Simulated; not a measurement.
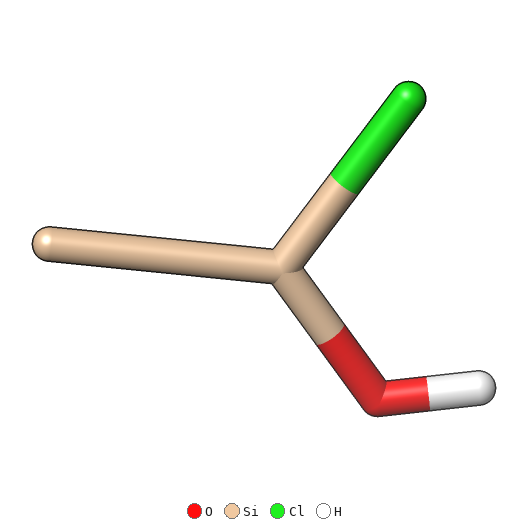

The geometry was computed by an optimisation with PBE0-D4/def2-TZVP. No frequency run is at hand to confirm it as a minimum. Properties computed with RKS PBE0-D4/def2-TZVPP.

What does the calculation give?

The species is ClHOSi₂.
- HOMO energy (Kohn–Sham orbital): −5.47 eV
- LUMO energy (Kohn–Sham orbital): −3.60 eV
- HOMO–LUMO gap: 1.87 eV

The PBE0-D4/def2-TZVPP run behind this (5 atoms in its input) took 2.7 s of wall time on 2 threads of Intel Xeon Platinum 8488C. The host was shared with other jobs. The program was a development build.
